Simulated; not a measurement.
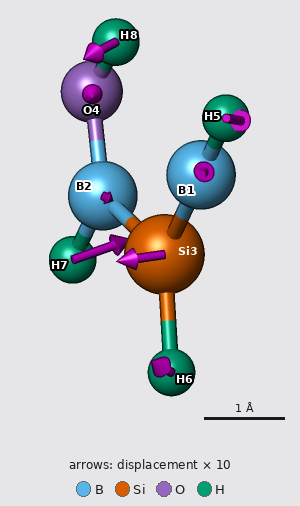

A relaxation of B₂SiH₄O. The starting structure is drawn; purple arrows show the displacements, magnified 10 times. The two geometries are superimposed by the best rigid fit.

A ball-and-stick model, seen from a free direction.

Level of theory: RKS PBE0-D4/def2-TZVP. (force threshold 0.005 eV/Å; at most 200 steps)

### Describe the change and its energy.

After 13 accepted moves (14 points after the start) the energy has fallen by 0.026 eV. The largest force component goes from 0.53 to 0.0039 eV/Å. The line search rejected the trial step at point 10 of the run, counted from 0. The forces were under the threshold at step 6 (counted from 0), but the run went on from there. The largest move after the best rigid fit is that of H7, 0.085 Å. Largest moves by element: H 0.085 Å, Si 0.065 Å, B 0.038 Å, O 0.034 Å. Near-neighbour distances that change, for instance: B1–H5 1.204 → 1.182 Å, B2–H7 1.220 → 1.199 Å, Si3–H6 1.502 → 1.483 Å, B1–Si3 1.846 → 1.832 Å. Cost: 41 s on 2 threads of Arm Neoverse V2, with other jobs on the host.
